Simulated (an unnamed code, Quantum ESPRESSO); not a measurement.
# 1T-NbSSe, 1 layer: response to a perpendicular field, part 3 of 6

How does 1T-NbSSe, 1 layer respond to a gate-like field without added charge?

Quantum ESPRESSO 7.5; plane-wave DFT, LDA, GBRV ultrasoft pseudopotentials; geometry and cross-check by the unnamed code with PAW datasets.

So far. Step 3 (Self-consistent run: no field): The run needed 12 iterations to bring the estimated error under 1e-09 Ry; the largest force on any atom, held or free, is 0.58 eV/Å. Step 4 (Electrostatic potential): The vacuum is flat to 0.1 meV/Å, so its level is well defined. Inside the slab the curve depends on the local part of the pseudopotentials; only the vacuum level has a meaning of its own.

### 5. Bands along a path: no field

The density is frozen and the levels are solved along a path.

Contents of f0.bands.in:

```
&control
  prefix = 'f0.bands'
  outdir = './out'
  pseudo_dir = './pseudo'
  calculation = 'bands'
  tefield = .true.
  dipfield = .true.
/
&system
  ibrav = 0
  nat = 3
  ntyp = 3
  ecutwfc = 40
  ecutrho = 200
  occupations = 'smearing'
  smearing = 'fd'
  degauss = 0.004
  edir = 3
  emaxpos = 0.97
  eopreg = 0.04
  eamp = 0.0
  nbnd = 18
/
&electrons
  conv_thr = 1e-07
  mixing_beta = 0.4
  electron_maxstep = 120
  mixing_mode = 'local-TF'
/
ATOMIC_SPECIES
  Se  78.9710  se_lda_v1.uspp.F.UPF
  Nb  92.9064  nb_lda_v1.uspp.F.UPF
  S   32.0600  s_lda_v1.4.uspp.F.UPF
CELL_PARAMETERS angstrom
  3.43812168898801 0.00000000000000 0.00000000000000
  -1.71906084449401 2.97750072396588 -0.00000000000000
  0.00000000000000 0.00000000000000 20.46277376840000
ATOMIC_POSITIONS crystal
  Se  0.666666666667 0.333333333333 0.421952256277
  Nb  -0.000000000000 0.000000000000 0.505326077784
  S   0.333333333333 0.666666666667 0.578270090139
K_POINTS crystal_b
4
  0.0000000000 0.0000000000 0.0000000000 14
  0.5000000000 0.0000000000 0.0000000000 14
  0.3333333333 0.3333333333 0.0000000000 14
  0.0000000000 0.0000000000 0.0000000000 1
```

Launch:

```
$ cp -r out/f0.save out/f0.bands.save
$ cp out/f0.xml out/f0.bands.xml
$ OMP_NUM_THREADS=1 mpirun -n 4 pw.x -nk 4 -in f0.bands.in > f0.bands.out
```

Log:

```text
[banner, memory and clock lines left out]
Program PWSCF v.7.5 starts

          URL

     Presently no symmetry can be used with electric field

     Atomic positions and unit cell read from directory:
     ./out/f0.bands.save/

     G-vector sticks info

     bravais-lattice index     =            0
     lattice parameter (alat)  =       6.4971  a.u.
     unit-cell volume          =    1413.6250 (a.u.)^3
     number of atoms/cell      =            3
     number of atomic types    =            3
     number of electrons       =        25.00
     number of Kohn-Sham states=           18
     kinetic-energy cutoff     =      40.0000  Ry
     charge density cutoff     =     200.0000  Ry
     Exchange-correlation=  SLA  PZ   NOGX NOGC
                           (   1   1   0   0   0   0   0)

     celldm(1)=   6.497108  celldm(2)=   0.000000  celldm(3)=   0.000000
     celldm(4)=   0.000000  celldm(5)=   0.000000  celldm(6)=   0.000000

     crystal axes: (cart. coord. in units of alat)
               a(1) = (   1.000000   0.000000   0.000000 )
               a(2) = (  -0.500000   0.866025  -0.000000 )
               a(3) = (   0.000000   0.000000   5.951731 )

     reciprocal axes: (cart. coord. in units 2 pi/alat)
               b(1) = (  1.000000  0.577350 -0.000000 )
               b(2) = (  0.000000  1.154701  0.000000 )
               b(3) = ( -0.000000  0.000000  0.168018 )

     PseudoPot. # 1 for Se read from file:
     ./pseudo/se_lda_v1.uspp.F.UPF
     Pseudo is Ultrasoft + core correction, Zval =  6.0
     Generated by new atomic code, or converted to UPF format
     Using radial grid of  877 points,  6 beta functions with:
                l(1) =   0
                l(2) =   0
                l(3) =   1
                l(4) =   1
                l(5) =   2
                l(6) =   2
     Q(r) pseudized with  8 coefficients,  rinner =    1.300   1.300   1.300
                                                       1.300   1.300

     PseudoPot. # 2 for Nb read from file:
     ./pseudo/nb_lda_v1.uspp.F.UPF
     Pseudo is Ultrasoft + core correction, Zval = 13.0
     Generated by new atomic code, or converted to UPF format
     Using radial grid of  887 points,  6 beta functions with:
                l(1) =   0
                l(2) =   0
                l(3) =   1
                l(4) =   1
                l(5) =   2
                l(6) =   2
     Q(r) pseudized with  6 coefficients,  rinner =    1.000   1.000   1.000
                                                       1.000   1.000

     PseudoPot. # 3 for S  read from file:
     ./pseudo/s_lda_v1.4.uspp.F.UPF
     Pseudo is Ultrasoft + core correction, Zval =  6.0
     Generated by new atomic code, or converted to UPF format
     Using radial grid of  907 points,  6 beta functions with:
                l(1) =   0
                l(2) =   0
                l(3) =   1
                l(4) =   1
                l(5) =   2
                l(6) =   2
     Q(r) pseudized with  8 coefficients,  rinner =    1.300   1.300   1.300
                                                       1.300   1.300

     atomic species   valence    mass     pseudopotential
     Se                6.00    78.97100     Se( 1.00)
     Nb               13.00    92.90640     Nb( 1.00)
     S                 6.00    32.06000     S ( 1.00)

     No symmetry found

   Cartesian axes

     site n.     atom                  positions (alat units)
         1        Se     tau(   1) = (   0.5000000   0.2886751   2.5113461  )
         2        Nb     tau(   2) = (   0.0000000   0.0000000   3.0075646  )
         3        S      tau(   3) = (  -0.0000000   0.5773503   3.4417077  )

     number of k points=    43  Fermi-Dirac smearing, width (Ry)=  0.0040
                       cart. coord. in units 2pi/alat
        k(    1) = (   0.0000000   0.0000000   0.0000000), wk =   0.0465116
        k(    2) = (   0.0357143   0.0206197   0.0000000), wk =   0.0465116
        k(    3) = (   0.0714286   0.0412393   0.0000000), wk =   0.0465116
        k(    4) = (   0.1071429   0.0618590   0.0000000), wk =   0.0465116
        k(    5) = (   0.1428571   0.0824786   0.0000000), wk =   0.0465116
        k(    6) = (   0.1785714   0.1030983   0.0000000), wk =   0.0465116
        k(    7) = (   0.2142857   0.1237179   0.0000000), wk =   0.0465116
        k(    8) = (   0.2500000   0.1443376   0.0000000), wk =   0.0465116
        k(    9) = (   0.2857143   0.1649572   0.0000000), wk =   0.0465116
        k(   10) = (   0.3214286   0.1855769   0.0000000), wk =   0.0465116
        k(   11) = (   0.3571429   0.2061965   0.0000000), wk =   0.0465116
        k(   12) = (   0.3928571   0.2268162   0.0000000), wk =   0.0465116
        k(   13) = (   0.4285714   0.2474358   0.0000000), wk =   0.0465116
        k(   14) = (   0.4642857   0.2680555   0.0000000), wk =   0.0465116
        k(   15) = (   0.5000000   0.2886751   0.0000000), wk =   0.0465116
        k(   16) = (   0.4880952   0.3092948   0.0000000), wk =   0.0465116
        k(   17) = (   0.4761905   0.3299144   0.0000000), wk =   0.0465116
        k(   18) = (   0.4642857   0.3505341   0.0000000), wk =   0.0465116
        k(   19) = (   0.4523810   0.3711537   0.0000000), wk =   0.0465116
        k(   20) = (   0.4404762   0.3917734   0.0000000), wk =   0.0465116
        k(   21) = (   0.4285714   0.4123930   0.0000000), wk =   0.0465116
        k(   22) = (   0.4166667   0.4330127   0.0000000), wk =   0.0465116
        k(   23) = (   0.4047619   0.4536324   0.0000000), wk =   0.0465116
        k(   24) = (   0.3928571   0.4742520   0.0000000), wk =   0.0465116
        k(   25) = (   0.3809524   0.4948717   0.0000000), wk =   0.0465116
        k(   26) = (   0.3690476   0.5154913   0.0000000), wk =   0.0465116
        k(   27) = (   0.3571429   0.5361110   0.0000000), wk =   0.0465116
        k(   28) = (   0.3452381   0.5567306   0.0000000), wk =   0.0465116
        k(   29) = (   0.3333333   0.5773503   0.0000000), wk =   0.0465116
        k(   30) = (   0.3095238   0.5361110   0.0000000), wk =   0.0465116
        k(   31) = (   0.2857143   0.4948717   0.0000000), wk =   0.0465116
        k(   32) = (   0.2619048   0.4536324   0.0000000), wk =   0.0465116
        k(   33) = (   0.2380952   0.4123930   0.0000000), wk =   0.0465116
        k(   34) = (   0.2142857   0.3711537   0.0000000), wk =   0.0465116
        k(   35) = (   0.1904762   0.3299144   0.0000000), wk =   0.0465116
        k(   36) = (   0.1666667   0.2886751   0.0000000), wk =   0.0465116
        k(   37) = (   0.1428571   0.2474358   0.0000000), wk =   0.0465116
        k(   38) = (   0.1190476   0.2061965   0.0000000), wk =   0.0465116
[...]
2.7916   4.8371

          k = 0.3214 0.1856 0.0000 (  6043 PWs)   bands (ev):

   -56.4589 -32.7086 -32.5529 -32.5234 -14.0521 -13.5936  -5.8626  -5.2840
    -4.8020  -4.1423  -3.0438  -2.3678  -1.6178   0.5986   0.6877   2.6373
     2.8561   5.0723

          k = 0.3571 0.2062 0.0000 (  6040 PWs)   bands (ev):

   -56.4566 -32.7346 -32.5589 -32.5176 -13.9463 -13.5029  -6.1021  -5.4258
    -4.6548  -4.1912  -3.2238  -2.3446  -1.7087   0.6644   0.8680   2.9173
     2.9518   4.9514

          k = 0.3929 0.2268 0.0000 (  6018 PWs)   bands (ev):

   -56.4547 -32.7563 -32.5640 -32.5127 -13.8741 -13.4023  -6.3697  -5.4438
    -4.5902  -4.2388  -3.3333  -2.3150  -1.7805   0.7257   1.0539   2.9687
     3.2410   4.6691

          k = 0.4286 0.2474 0.0000 (  5994 PWs)   bands (ev):

   -56.4532 -32.7725 -32.5677 -32.5091 -13.8297 -13.3104  -6.5926  -5.3956
    -4.6334  -4.2776  -3.3499  -2.2884  -1.8359   0.7780   1.2262   3.0069
     3.4421   4.4386

          k = 0.4643 0.2681 0.0000 (  5980 PWs)   bands (ev):

   -56.4523 -32.7825 -32.5700 -32.5068 -13.8058 -13.2466  -6.7367  -5.3225
    -4.7302  -4.3027  -3.3196  -2.2707  -1.8728   0.8141   1.3549   3.0301
     3.5130   4.3085

          k = 0.5000 0.2887 0.0000 (  5978 PWs)   bands (ev):

   -56.4520 -32.7859 -32.5708 -32.5061 -13.7983 -13.2238  -6.7863  -5.2824
    -4.7833  -4.3114  -3.3017  -2.2645  -1.8861   0.8270   1.4038   3.0378
     3.5165   4.2687

          k = 0.4881 0.3093 0.0000 (  5972 PWs)   bands (ev):

   -56.4520 -32.7854 -32.5718 -32.5060 -13.7951 -13.2244  -6.7789  -5.2857
    -4.7793  -4.3153  -3.2994  -2.3718  -1.7926   0.8239   1.3961   3.0040
     3.5223   4.3005

          k = 0.4762 0.3299 0.0000 (  5982 PWs)   bands (ev):

   -56.4519 -32.7839 -32.5748 -32.5057 -13.7856 -13.2260  -6.7567  -5.2957
    -4.7672  -4.3256  -3.2941  -2.5791  -1.6253   0.8154   1.3730   2.9151
     3.5349   4.3888

          k = 0.4643 0.3505 0.0000 (  5994 PWs)   bands (ev):

   -56.4517 -32.7814 -32.5797 -32.5054 -13.7701 -13.2287  -6.7198  -5.3126
    -4.7470  -4.3394  -3.2897  -2.8151  -1.4524   0.8035   1.3348   2.7958
     3.5469   4.5190

          k = 0.4524 0.3712 0.0000 (  6012 PWs)   bands (ev):

   -56.4515 -32.7779 -32.5864 -32.5048 -13.7491 -13.2325  -6.6688  -5.3364
    -4.7190  -4.3529  -3.2922  -3.0626  -1.2849   0.7905   1.2821   2.6670
     3.5530   4.6794

          k = 0.4405 0.3918 0.0000 (  6008 PWs)   bands (ev):

   -56.4512 -32.7735 -32.5948 -32.5042 -13.7230 -13.2374  -6.6040  -5.3666
    -4.6842  -4.3631  -3.3377  -3.2826  -1.1237   0.7776   1.2158   2.5441
     3.5497   4.8626

          k = 0.4286 0.4124 0.0000 (  6014 PWs)   bands (ev):

   -56.4509 -32.7682 -32.6045 -32.5035 -13.6927 -13.2434  -6.5261  -5.4016
    -4.6452  -4.3685  -3.5728  -3.3245  -0.9672   0.7638   1.1374   2.4392
     3.5339   5.0634

          k = 0.4167 0.4330 0.0000 (  6024 PWs)   bands (ev):

   -56.4506 -32.7621 -32.6154 -32.5027 -13.6592 -13.2505  -6.4358  -5.4395
    -4.6089  -4.3692  -3.8081  -3.3686  -0.8129   0.7461   1.0487   2.3619
     3.5033   5.2752

          k = 0.4048 0.4536 0.0000 (  6026 PWs)   bands (ev):

   -56.4503 -32.7551 -32.6272 -32.5019 -13.6238 -13.2584  -6.3340  -5.4778
    -4.5956  -4.3643  -4.0076  -3.4288  -0.6586   0.7200   0.9518   2.3198
     3.4560   5.4824

          k = 0.3929 0.4743 0.0000 (  6022 PWs)   bands (ev):

   -56.4500 -32.7475 -32.6397 -32.5011 -13.5879 -13.2670  -6.2218  -5.5139
    -4.6526  -4.3440  -4.1320  -3.5045  -0.5023   0.6818   0.8492   2.3174
     3.3908   5.6363

          k = 0.3810 0.4949 0.0000 (  6030 PWs)   bands (ev):

   -56.4497 -32.7391 -32.6524 -32.5004 -13.5534 -13.2757  -6.1005  -5.5457
    -4.7971  -4.2993  -4.1719  -3.5930  -0.3428   0.6305   0.7430   2.3546
     3.3074   5.7047

          k = 0.3690 0.5155 0.0000 (  6038 PWs)   bands (ev):

   -56.4494 -32.7302 -32.6651 -32.4997 -13.5225 -13.2837  -5.9719  -5.5708
    -4.9814  -4.2398  -4.1658  -3.6907  -0.1794   0.5682   0.6352   2.4272
     3.2065   5.7262

          k = 0.3571 0.5361 0.0000 (  6024 PWs)   bands (ev):

   -56.4492 -32.7209 -32.6775 -32.4992 -13.4979 -13.2900  -5.8401  -5.5862
    -5.1689  -4.1781  -4.1378  -3.7928  -0.0126   0.4989   0.5277   2.5274
     3.0913   5.7279

          k = 0.3452 0.5567 0.0000 (  6012 PWs)   bands (ev):

   -56.4491 -32.7113 -32.6890 -32.4989 -13.4822 -13.2936  -5.7206  -5.5796
    -5.3416  -4.1336  -4.0898  -3.8903   0.1555   0.4196   0.4308   2.6425
     2.9698   5.7238

          k = 0.3333 0.5774 0.0000 (  6024 PWs)   bands (ev):

   -56.4490 -32.7039 -32.6971 -32.4988 -13.4769 -13.2944  -5.6730  -5.5262
    -5.4588  -4.1142  -4.0555  -3.9452   0.2879   0.3465   0.3683   2.7210
     2.8898   5.7214

          k = 0.3095 0.5361 0.0000 (  6018 PWs)   bands (ev):

   -56.4492 -32.7189 -32.6790 -32.4993 -13.4950 -13.2968  -5.8019  -5.5889
    -5.2015  -4.2300  -4.0573  -3.8217   0.1133   0.2346   0.6650   2.5057
     3.1060   5.7344

          k = 0.2857 0.4949 0.0000 (  6010 PWs)   bands (ev):

   -56.4499 -32.7303 -32.6575 -32.5011 -13.5397 -13.3190  -5.9357  -5.5680
    -4.9051  -4.3489  -4.0862  -3.6402  -0.0679   0.1394   0.9482   2.2545
     3.3470   5.7737

          k = 0.2619 0.4536 0.0000 (  6041 PWs)   bands (ev):

   -56.4512 -32.7341 -32.6360 -32.5042 -13.6044 -13.3725  -5.9589  -5.5433
    -4.6724  -4.3347  -4.1765  -3.4362  -0.2402   0.0684   1.1374   2.0702
     3.4838   5.8262

          k = 0.2381 0.4124 0.0000 (  6021 PWs)   bands (ev):

   -56.4530 -32.7295 -32.6152 -32.5086 -13.6928 -13.4508  -5.8685  -5.5267
    -4.5764  -4.3011  -4.1323  -3.2144  -0.4080   0.0077   1.2129   1.9614
     3.4695   5.8412

          k = 0.2143 0.3712 0.0000 (  6029 PWs)   bands (ev):

   -56.4553 -32.7166 -32.5956 -32.5144 -13.8151 -13.5354  -5.6987  -5.4830
    -4.6636  -4.2793  -3.8835  -2.9838  -0.5645  -0.0537   1.1975   1.9048
     3.3085   5.6504

          k = 0.1905 0.3299 0.0000 (  6053 PWs)   bands (ev):

   -56.4580 -32.6962 -32.5776 -32.5211 -13.9730 -13.6112  -5.5805  -5.2800
    -4.8845  -4.1145  -3.6481  -2.7609  -0.6910  -0.1126   1.0962   1.9117
     3.0449   5.2779

          k = 0.1667 0.2887 0.0000 (  6065 PWs)   bands (ev):

   -56.4611 -32.6697 -32.5614 -32.5286 -14.1541 -13.6760  -5.5050  -5.1795
    -4.8888  -3.9217  -3.4240  -2.5698  -0.7692  -0.1524   0.9155   1.9973
     2.7331   4.8903

          k = 0.1429 0.2474 0.0000 (  6065 PWs)   bands (ev):

   -56.4642 -32.6391 -32.5478 -32.5359 -14.3418 -13.7320  -5.4415  -5.3867
    -4.5167  -3.7292  -3.1801  -2.4361  -0.7994  -0.1553   0.6914   2.1386
     2.4278   4.5329

          k = 0.1190 0.2062 0.0000 (  6077 PWs)   bands (ev):

   -56.4673 -32.6068 -32.5456 -32.5338 -14.5219 -13.7808  -5.6807  -5.2421
    -4.2421  -3.4503  -2.9164  -2.3612  -0.8006  -0.1288   0.4556   2.1909
     2.3044   4.2173

          k = 0.0952 0.1650 0.0000 (  6077 PWs)   bands (ev):

   -56.4702 -32.5755 -32.5522 -32.5245 -14.6831 -13.8222  -5.9013  -5.0449
    -4.1548  -3.0092  -2.7321  -2.2544  -0.7919  -0.1292   0.2230   2.0940
     2.4685   3.9461

          k = 0.0714 0.1237 0.0000 (  6081 PWs)   bands (ev):

   -56.4727 -32.5585 -32.5475 -32.5170 -14.8170 -13.8557  -6.0843  -4.8118
    -4.1650  -2.8100  -2.4364  -1.9900  -0.7823  -0.2234  -0.0051   2.1798
     2.6091   3.7176

          k = 0.0476 0.0825 0.0000 (  6129 PWs)   bands (ev):

   -56.4746 -32.5631 -32.5259 -32.5116 -14.9170 -13.8805  -6.2210  -4.5627
    -4.2002  -2.9684  -1.8955  -1.6522  -0.7778  -0.4177  -0.2413   2.4074
     2.7103   3.5316

          k = 0.0238 0.0412 0.0000 (  6121 PWs)   bands (ev):

   -56.4757 -32.5660 -32.5120 -32.5083 -14.9789 -13.8958  -6.3055  -4.3410
    -4.2297  -3.1515  -1.3901  -1.3081  -0.7957  -0.6762  -0.4960   2.6621
     2.7659   3.3998

          k = 0.0000 0.0000 0.0000 (  6125 PWs)   bands (ev):

   -56.4761 -32.5670 -32.5073 -32.5073 -14.9998 -13.9010  -6.3340  -4.2408
    -4.2408  -3.2407  -1.0134  -1.0134  -0.9424  -0.9424  -0.6394   2.7820
     2.7820   3.3494

     XML data file, pseudopotentials, collected wavefunctions

[key lines of the parts left out:]
Dipole field         -0.0004 Ry au,
```

Band numbers count within the set of bands kept for display. Electronic bands along the path, in eV, zero at the Fermi level; # counts the bands kept:

| point | #3 | #4 | #5 | #6 | #7 | #8 | #9 | #10 |
| --- | --- | --- | --- | --- | --- | --- | --- | --- |
| Γ | -3.31 | -2.31 | -0.09 | -0.09 | -0.01 | -0.01 | 0.29 | 3.71 |
| M | -3.85 | -3.38 | -2.37 | -1.34 | -0.96 | 1.76 | 2.33 | 3.97 |
| K | -4.53 | -3.19 | -3.13 | -3.02 | 1.22 | 1.27 | 1.30 | 3.65 |
| Γ | -3.31 | -2.31 | -0.09 | -0.09 | -0.01 | -0.01 | 0.29 | 3.71 |

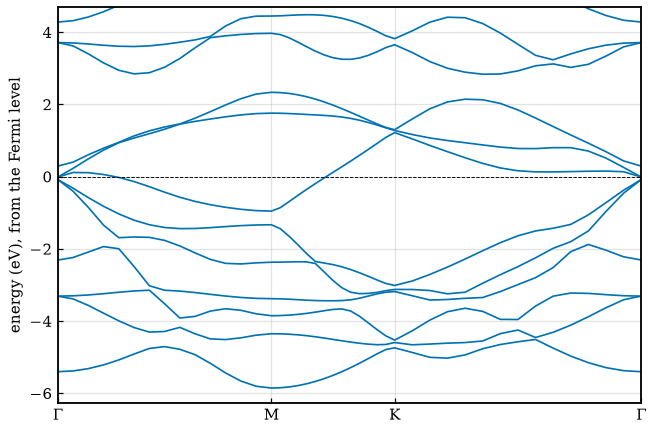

Electronic bands along the path.

### 6. SCF with pw.x: field 0.1 V/Å

eamp is the field in Hartree atomic units (1 a.u. = 51.42 V/Å). With dipfield on, it is the field in the vacuum beside an isolated sheet. The run starts from the density of the one before.

Contents of f1.in:

```
&control
  prefix = 'f1'
  outdir = './out'
  pseudo_dir = './pseudo'
  calculation = 'scf'
  tprnfor = .true.
  tefield = .true.
  dipfield = .true.
/
&system
  ibrav = 0
  nat = 3
  ntyp = 3
  ecutwfc = 40
  ecutrho = 200
  occupations = 'smearing'
  smearing = 'fd'
  degauss = 0.004
  edir = 3
  emaxpos = 0.97
  eopreg = 0.04
  eamp = 0.00194469
/
&electrons
  conv_thr = 1e-09
  mixing_beta = 0.4
  electron_maxstep = 120
  mixing_mode = 'plain'
  startingpot = 'file'
/
ATOMIC_SPECIES
  Se  78.9710  se_lda_v1.uspp.F.UPF
  Nb  92.9064  nb_lda_v1.uspp.F.UPF
  S   32.0600  s_lda_v1.4.uspp.F.UPF
CELL_PARAMETERS angstrom
  3.43812168898801 0.00000000000000 0.00000000000000
  -1.71906084449401 2.97750072396588 -0.00000000000000
  0.00000000000000 0.00000000000000 20.46277376840000
ATOMIC_POSITIONS crystal
  Se  0.666666666667 0.333333333333 0.421952256277
  Nb  -0.000000000000 0.000000000000 0.505326077784
  S   0.333333333333 0.666666666667 0.578270090139
K_POINTS automatic
  12 12 1 0 0 0
```

Launch:

```
$ cp -r out/f0.save out/f1.save
$ OMP_NUM_THREADS=1 mpirun -n 4 pw.x -nk 4 -in f1.in > f1.out
```

Log:

```text
[banner, memory and clock lines left out]
Program PWSCF v.7.5 starts
[...]
number of electrons       =        25.00
     number of Kohn-Sham states=           17
     kinetic-energy cutoff     =      40.0000  Ry
     charge density cutoff     =     200.0000  Ry
[...]
number of k points=    74  Fermi-Dirac smearing, width (Ry)=  0.0040
[...]
Dense  grid:    67717 G-vectors     FFT dimensions: (  30,  30, 180)
[...]
The initial density is read from file :
[...]
negative rho (up, down):  2.901E-03 0.000E+00
[...]
Starting wfcs are   21 randomized atomic wfcs
[...]
negative rho (up, down):  2.898E-03 0.000E+00
[...]
estimated scf accuracy    <       0.01091150 Ry
[...]
negative rho (up, down):  2.902E-03 0.000E+00
[...]
estimated scf accuracy    <       0.14642647 Ry
[...]
negative rho (up, down):  2.900E-03 0.000E+00
[...]
estimated scf accuracy    <       0.00030504 Ry
[...]
negative rho (up, down):  2.900E-03 0.000E+00
[...]
estimated scf accuracy    <       0.00000545 Ry
[...]
negative rho (up, down):  2.899E-03 0.000E+00
[...]
estimated scf accuracy    <       0.00000099 Ry
[...]
negative rho (up, down):  2.899E-03 0.000E+00
[...]
estimated scf accuracy    <       0.00000009 Ry
[...]
negative rho (up, down):  2.899E-03 0.000E+00
[...]
estimated scf accuracy    <          3.6E-09 Ry
[...]
negative rho (up, down):  2.899E-03 0.000E+00
[...]
estimated scf accuracy    <          1.5E-09 Ry
[...]
negative rho (up, down):  2.899E-03 0.000E+00
[...]
Computed dipole along edir(3) :
        Dipole                0.0146 Ry au,          0.0371 Debye
        Dipole field          0.0001 Ry au,
        E field amplitude [Ha a.u.]:  1.9447E-03
        Potential amp.        0.1348 Ry
        Total length         37.1223 bohr
[...]
the Fermi energy is    -0.9175 ev
!    total energy              =    -185.56846000 Ry
     estimated scf accuracy    <          1.9E-10 Ry
     smearing contrib. (-TS)   =      -0.00140311 Ry
     internal energy E=F+TS    =    -185.56705689 Ry
[...]
one-electron contribution =    -897.51793972 Ry
     hartree contribution      =     449.02218134 Ry
     xc contribution           =     -55.95463511 Ry
     ewald contribution        =     318.88339142 Ry
     electric field correction =      -0.00005482 Ry
     convergence has been achieved in   9 iterations
     negative rho (up, down):  2.899E-03 0.000E+00
[...]
Total force =     0.031568     Total SCF correction =     0.000076
[...]
```

Read from the output:

| Quantity | Value |
| --- | --- |
| free energy | -2524.7875 eV |
| energy at zero smearing | -2524.7780 eV |
| Fermi energy | -0.9175 eV |
| dipole along the normal | 0.007724 e·Å |

The dipole goes from -0.0220 to 0.0077 e Å, 0.2975 e Å per V/Å.

### 7. Electrostatic potential

Contents of f1.pot.in:

```
&inputpp
  prefix = 'f1'
  outdir = './out'
  filplot = 'f1.pot.dat'
  plot_num = 11
/
```

Launch:

```
$ OMP_NUM_THREADS=1 mpirun -n 4 pp.x -in f1.pot.in > f1.pot.out
```

This step gave:

```
slope of the potential above                                          : 0.1000 eV/Å
upper vacuum line continued to the top atoms, over the Fermi level    : 5.432 eV
slope of the potential below                                          : 0.09997 eV/Å
lower vacuum line continued to the bottom atoms, over the Fermi level : 5.248 eV
```

The slope in the vacuum is 0.100 eV/Å for an applied 0.10 V/Å, as it should be.

(Continued in part 4 of 6.)

[Logs are printed without paths, hosts, clocks, repeated set-up lines and the standing remarks that a program may print on its own settings, such as how far it seeks lower states.]

[Hosts, paths, dates, database ids (printed as entryN), source tags and the programs' standing remarks are cut or masked in the printed files.]

[Maps of the electrostatic potential energy from the unnamed code leave out the sawtooth potential of an applied field or a dipole correction, so their vacuum need not be flat; planar profiles and work functions include it.]
